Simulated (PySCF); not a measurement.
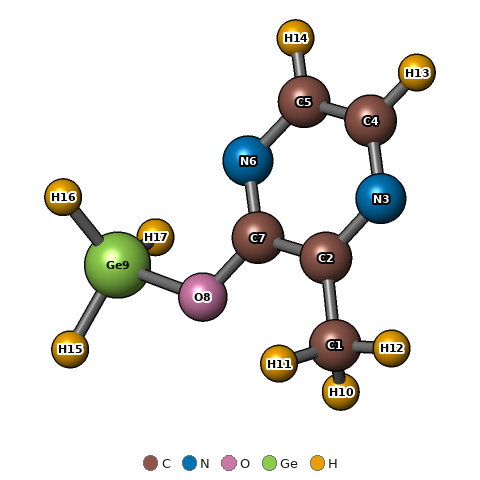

Geometry used (C₅H₈GeN₂O, SMILES Cc1nccnc1[O][GeH3], singlet).

GIAO shifts, PBE0/pcSseg-1 (IEF-PCM acetonitrile), PySCF 2.14.0, at a PBE0-D3(BJ)/def2-SVP geometry (no frequency check), against TMS for ¹H, NH₃ for ¹⁵N and TMS for ¹³C computed at the same level (¹⁵N: a single molecule, while the usual scales start at liquid NH₃ or nitromethane; multiply bonded nitrogen can come out tens of ppm too deshielded). fully decoupled, line heights follow the number of nuclei, widths are arbitrary (no quadrupolar broadening); values of one conformer, averaged over methyl-type rotors and exact or near symmetry; other conformers aren't averaged in.

Question: How many ¹H lines appear, and where?

Answer: 4 signals.


```
δ (ppm)  nuclei          atoms
   8.23       1            H13
   8.14       1            H14
   5.32       3  H15, H16, H17
   2.63       3  H10, H11, H12
```

Question: Which ¹⁵N signals does it give?

Answer: 2 signals.


```csv
δ (ppm),nuclei,atoms
374.2,1,N3
313.0,1,N6
```

Question: Which ¹³C signals does it give?

Answer: 5 signals.


```tsv
δ (ppm)	nuclei	atoms
164.7	1	C7
150.2	1	C2
146.8	1	C5
142.6	1	C4
23.7	1	C1
```

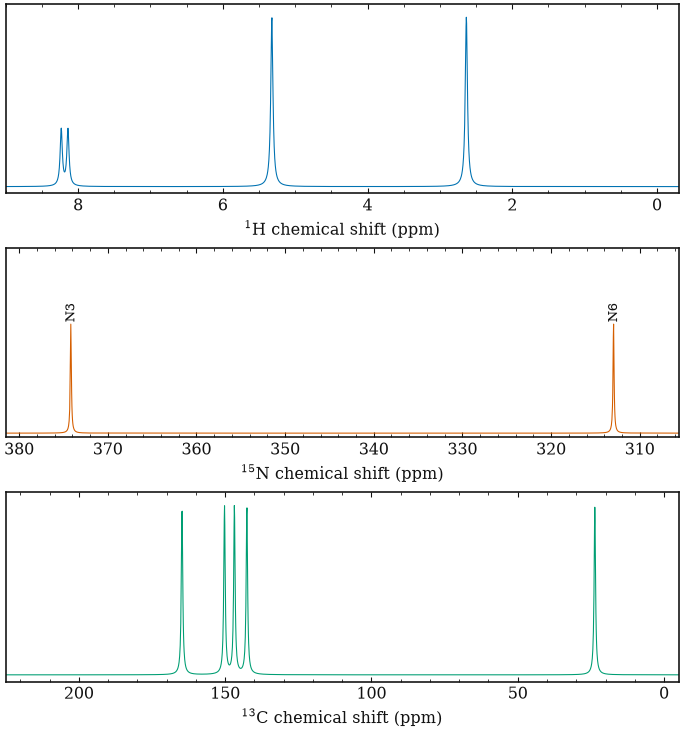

Known limits of this run: relativity, spin-orbit coupling included, is left out, which matters for Ge nuclei and their neighbours.

The PBE0/pcSseg-1 NMR shielding run behind this (17 atoms in its input) took 41 s on one thread of Arm Neoverse V1, with a peak memory of 1.1 GiB. The host was shared, so the time is rough.
